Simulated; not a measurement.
# One crystal, many levels of theory: ZnIF (1T monolayer (Janus)), part 2 of 2

What gap does each level of theory give for ZnIF (1T monolayer (Janus)), and in what time?

Density functionals, hybrids and G0W0, plane waves, PAW. Known limits of the many-body steps: finite bands, screening cutoff and k mesh; no spin-orbit coupling in G0W0; d shells not analysed; screening cutoff under 40 eV in some runs; crude mesh.

So far. Step 5 (HSE06 on the 6×6×1 mesh): Over mesh and listed points the gap is 2.458 eV, direct, at k = Γ. HSE06 against PBE: 2.458 − 1.413 = +1.045 eV, with the same mesh, files and cutoff, and both edges at the same k points. Step 6 (PBE0 on the 6×6×1 mesh): Over mesh and listed points the gap is 3.160 eV, direct, at k = Γ. PBE0 against HSE06: 3.160 − 2.458 = +0.702 eV, with the same mesh, files and cutoff, and both edges at the same k points.

In doubt: masses and optical values from hybrid runs of this build are listed as unsure, which bears on the screening that GW takes from such a start.

**7. G0W0@PBE, 6×6×1 mesh, 457 empty bands, screening to 70 eV**

G0W0 replaces the xc potential by a self-energy built once from the orbitals of the start. Levels are corrected in the window of bands that the input names, at points of the mesh.

This step: G0W0 on PBE, plane waves, PAW.

Input file input.yaml:

```yaml
crystal:
  lattice:
    - [3.7535973276, 0.0, 0.0]
    - [-1.8767986638, 3.2507106413, 0.0]
    - [0.0, 0.0, 28.2]
  atoms:
    - { symbol: Zn, position: [0.0, 0.0, 0.5154609544] }
    - { symbol: F, position: [0.3333333333, 0.6666666667, 0.5444144043] }
    - { symbol: I, position: [0.6666666667, 0.3333333333, 0.4555855957] }
  periodic: [true, true, false]
kpoints:
  mp_grid: { grid: [6, 6, 1] }
hamiltonian:
  xc: pbe
scf:
  occupations: { method: fixed }
  convergence: { dr2_threshold: 1.0e-10 }
gw:
  n_empty_bands: 457
  ecut_chi: 70.0
  qp_bands: [v2, c2]
  qp_kpoints: band_edges
  screening: { model: contour_deformation }
```

Started as:

```
$ dft run input.yaml --threads 4 --pin off --max-ram 13824MiB --backend cpu --events-out ev --progress --plain --runs-dir out
```

Numbers of over 12 decimals in the logs are rounded to 6 here.

Output:

```text
[...]
Crystal: 3 atoms, lattice volume = 344.092 Å³
Basis set: ecut = 420 eV, 6779 PW (Γ)
Bands: 22, of which v1, the nominal top of the filled ones, is band 18 counted from 1 (17 counted from 0)
Symmetry: 6 space group operations
[...]
k-points: 7 of 36 (time reversal used)
[...]
5    20      0.1229    -5.7354    -3.2951    -9.8688  0.7826     0.9864     0.9612  root
     6    17     -7.9892   -23.4067     4.0151   -18.2352  0.6967    -9.2431    -9.1456  root ?
     6    18     -6.9618   -21.6654     2.5911   -17.9544  0.7495    -8.1690    -8.0817  root ?
     6    19     -2.8353   -10.8704    -3.3709   -15.4338  0.7664    -1.5282    -1.6428  root ?
     6    20      0.0994    -6.4101    -3.4718   -10.7370  0.7802     0.9761     0.9545  root
[key lines of the parts left out:]
SCF converged after 11 iterations
Free energy (F): -11640.791563 eV
Fermi energy:    -5.464269 eV
```

Elapsed: 5 min, on 4 threads of Arm Neoverse V1, shared host; peak memory 4.7 GiB; 20 min of CPU time.

Numbers from this step:

```
bands summed                                    : 475
plane waves in the screening matrix             : 501
G0W0 gap over the corrected points              : 3.324 eV
k of the valence top                            : 0, 0, 0
k of the conduction bottom                      : 0, 0, 0
starting gap on the mesh                        : 1.414 eV
Z at the valence top                            : 0.7694
Z at the conduction bottom                      : 0.8015
least direct G0W0 gap over the corrected points : 3.324 eV
```

Over 6 of 7 irreducible mesh points the G0W0 gap is 3.324 eV, direct, at k = Γ. The PBE gap of this run on the mesh is 1.414 eV. The two states that bound the G0W0 gap lie that far apart at the start, so the correction of the gap is 3.324 − 1.414 = +1.910 eV. The program marks 13 of the 24 corrected levels as in doubt (Σc rises, energies apart), neither edge state among them.

**8. G0W0@HSE06, 6×6×1 mesh, 212 empty bands, screening to 42 eV**

This step: G0W0 on HSE06, plane waves, PAW.

input.yaml: that of step 7 with these lines changed.

```diff
@@ -13,9 +13,8 @@
 hamiltonian:
-  xc: pbe
+  xc: hse06
 scf:
   occupations: { method: fixed }
-  convergence: { dr2_threshold: 1.0e-10 }
 gw:
-  n_empty_bands: 457
-  ecut_chi: 70.0
+  n_empty_bands: 212
+  ecut_chi: 42.0
   qp_bands: [v2, c2]
```

Output:

```text
[...]
Crystal: 3 atoms, lattice volume = 344.092 Å³
Basis set: ecut = 420 eV, 6779 PW (Γ)
Bands: 22, of which v1, the nominal top of the filled ones, is band 18 counted from 1 (17 counted from 0)
Symmetry: 6 space group operations
[...]
k-points: 7 of 36 (time reversal used)
[...]
SCF iter   1: F=—  HF=-11640.797709 eV  |F-HF|=—  |Δ(HF+E_count)|=         —  Δρ=1.43e-3  dr2=1.90e-2  ethr=1.77e-3  ⟨swp⟩=15.4  Hψ=868  notcnv=1
[...]
1    19     -3.0218    -7.3770    -2.6443   -11.1721  0.8462    -1.8525    -1.8710  root
     1    20     -0.1899    -1.4424    -1.2605    -3.0532  0.9131     0.1616     0.1604  root
[...]
6    17     -8.9666   -20.9227     2.7422   -17.5108  0.7741    -9.6512    -9.6364  root
     6    18     -7.7038   -20.3041     2.0221   -17.6421  0.8097    -8.3503    -8.3438  root
     6    19     -2.2143    -9.9076    -2.8523   -14.1456  0.8243    -0.7962    -0.8286  root
     6    20      0.5948    -5.9695    -2.9254    -9.8704  0.8325     1.5787     1.5703  root
[key lines of the parts left out:]
Free energy (F): -11645.342191 eV
Fermi energy:    -6.012032 eV
```

The job ended after 4.8 min (4 threads; peak memory 4.9 GiB).

This step gave:

```
bands summed                                    : 230
plane waves in the screening matrix             : 179
G0W0 gap over the corrected points              : 3.956 eV
k of the valence top                            : 0, 0, 0
k of the conduction bottom                      : 0, 0, 0
starting gap on the mesh                        : 2.458 eV
Z at the valence top                            : 0.8231
Z at the conduction bottom                      : 0.8527
least direct G0W0 gap over the corrected points : 3.956 eV
```

Over 6 of 7 irreducible mesh points the G0W0 gap is 3.956 eV, direct, at k = Γ. The HSE06 gap of this run on the mesh is 2.458 eV. The two states that bound the G0W0 gap lie that far apart at the start, so the correction of the gap is 3.956 − 2.458 = +1.498 eV. G0W0@HSE06 against G0W0@PBE with 230 bands (a further run, in the table below): 3.956 − 3.228 = +0.728 eV, with the same mesh, files and cutoffs, and both edges at the same k points.

**9. All levels together**

Each gap is the least one over the points named; times are wall times on shared hosts, not benchmarks. A G0W0 time includes the run's own self-consistent start. Runs with listed points see these and the mesh alone, so an edge that moves elsewhere is missed. Rows marked * are further runs, not shown as steps, whose inputs differ from the G0W0 step on the same start in the columns given; solver thresholds can differ too. Rows marked ? have an edge level that the program doubts.

```csv
level,mesh,"files, cutoff","bands summed, screening",points,gap (eV),valence top,conduction bottom,least direct gap (eV),time
PBE,6×6×1,"soft_2 PAW, 420 eV",-,mesh and path,1.413,Γ,Γ,1.413,5.9 s
PBE+SOC,9×9×1,"soft_2 PAW, 420 eV",-,mesh and path,1.074,Γ,Γ,1.074,43 s
r2SCAN,9×9×1,"soft_2 PAW, 500 eV",-,mesh and listed points,1.869,Γ,Γ,1.869,9.8 s
HSE06,6×6×1,"soft_2 PAW, 420 eV",-,mesh and listed points,2.458,Γ,Γ,2.458,97 s
PBE0,6×6×1,"soft_2 PAW, 420 eV",-,mesh and listed points,3.160,Γ,Γ,3.160,95 s
G0W0@PBE*?,6×6×1,"soft_2 PAW, 420 eV","93, 21 eV",6 of 7 irreducible mesh points,3.183,Γ,Γ,3.183,20 s
G0W0@PBE*,6×6×1,"soft_2 PAW, 420 eV","230, 42 eV",6 of 7 irreducible mesh points,3.228,Γ,Γ,3.228,63 s
G0W0@PBE,6×6×1,"soft_2 PAW, 420 eV","475, 70 eV",6 of 7 irreducible mesh points,3.324,Γ,Γ,3.324,5 min
G0W0@PBE*?,6×6×1,"soft_2 PAW, 420 eV","858, 105 eV",6 of 7 irreducible mesh points,3.383,Γ,Γ,3.383,20 min
G0W0@PBE*,9×9×1,"soft_2 PAW, 420 eV","230, 42 eV",9 of 12 irreducible mesh points,3.306,Γ,Γ,3.306,3.6 min
G0W0@PBE*,3×3×1,"soft_2 PAW, 420 eV","230, 42 eV",2 of 3 irreducible mesh points,2.695,Γ,Γ,2.695,17 s
G0W0@HSE06,6×6×1,"soft_2 PAW, 420 eV","230, 42 eV",6 of 7 irreducible mesh points,3.956,Γ,Γ,3.956,4.8 min
```

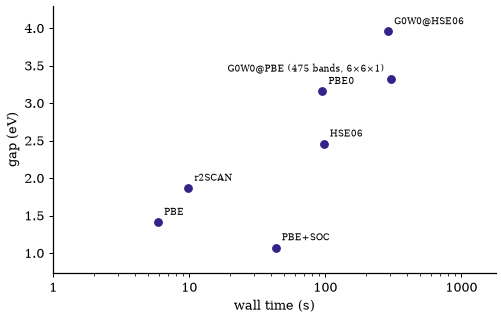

Gap against wall time for the runs shown as steps.

**10. Summary of results**

```yaml
pbe_over_mesh_and_path: 1.413 eV
pbe_soc_over_mesh_and_path: 1.074 eV
r2scan_over_mesh_and_listed_points: 1.869 eV
hse06_over_mesh_and_listed_points: 2.458 eV
pbe0_over_mesh_and_listed_points: 3.160 eV
g0w0_pbe_475_bands_6x6x1_over_6_of_7_irreducible_mesh_points: 3.324 eV
g0w0_hse06_over_6_of_7_irreducible_mesh_points: 3.956 eV
known_limits: finite bands, screening cutoff and k mesh; no spin-orbit coupling in G0W0; d shells not analysed; screening cutoff under 40 eV in some runs; crude mesh
```

What this shows: The rows run from 1.074 eV (PBE+SOC) to 3.956 eV (G0W0@HSE06). They differ in mesh, plane-wave cutoff, bands and screening cutoff of G0W0 and the points over which the gap was sought as well as in level, so only pairs that share these are like for like. HSE06 against PBE: 2.458 − 1.413 = +1.045 eV, with the same mesh, files and cutoff, and both edges at the same k points. PBE0 against HSE06: 3.160 − 2.458 = +0.702 eV, with the same mesh, files and cutoff, and both edges at the same k points. G0W0@HSE06 against G0W0@PBE with 230 bands: 3.956 − 3.228 = +0.728 eV, with the same mesh, files and cutoffs, and both edges at the same k points. G0W0@PBE (475 bands, 6×6×1) moves the gap of its own start on the mesh by 3.324 − 1.414 = +1.910 eV, between the same two levels. Both edges that PBE shows over mesh and path lie at k points where levels were corrected. Levels at other points were not corrected, so a lower G0W0 gap elsewhere in the zone is not ruled out. G0W0@HSE06 moves the gap of its own start on the mesh by 3.956 − 2.458 = +1.498 eV, between the same two levels. Both edges that HSE06 shows over mesh and listed points lie at k points where levels were corrected. Levels at other points were not corrected, so a lower G0W0 gap elsewhere in the zone is not ruled out. What spin-orbit coupling does to the G0W0 levels was not computed, so no sum with the G0W0 gap is formed. For G0W0@PBE: from 93 bands and 21 eV to 858 bands and 105 eV the gap moves by 3.383 − 3.183 = +0.200 eV (rung by rung 3.183, 3.228, 3.324, 3.383 eV); bands and screening cutoff rise together, so their parts are not told apart. An edge row is in doubt in the run with 858 bands, so no limit is drawn and it is not known. The other G0W0 rows are shown at one basis each (230 bands), so their distance from the limit is not known here. With the 9×9×1 mesh in place of the 6×6×1 mesh and all else as in the G0W0@PBE row with 230 bands, the gap differs by 3.306 − 3.228 = +0.078 eV, and that of the start by 1.417 − 1.414 = +0.003 eV. With the 3×3×1 mesh in place of the 6×6×1 mesh and all else as in the G0W0@PBE row with 230 bands, the gap differs by 2.695 − 3.228 = −0.533 eV, and that of the start by 1.370 − 1.414 = −0.044 eV. For G0W0@PBE (475 bands, 6×6×1): the program marks 13 of the 24 corrected levels as in doubt (Σc rises, energies apart), neither edge state among them. The G0W0 runs are scalar-relativistic. One-shot GW is known to converge slowly in bands for compounds with shallow d shells. The cell holds Zn; the filling of the d shell and its place against the gap were not analysed here. G0W0 is shown with one set of atomic data (soft_2 PAW), so the error from the files is not known here. A screening cutoff under 40 eV is crude: G0W0@PBE with 93 bands at 21 eV. The 3×3×1 mesh is crude for this cell: the images of its supercell lie only 11 Å apart.

[Paths, hosts, dates, memory and timing lines, banners, echoed tables and standing remarks are left out of the program output.]

[Logs are printed without paths, hosts, clocks, repeated set-up lines and the standing remarks that a program may print on its own settings, such as how far it seeks lower states.]

[Runs of the session that timed out or met a known fault of the program may be left out.]

[Cells called generated may have been cut or substituted from an entry of the Crystallography Open Database or the Materials Project.]

[Hosts, paths, dates, database ids (printed as entryN), source tags and the programs' standing remarks are cut or masked in the printed files.]
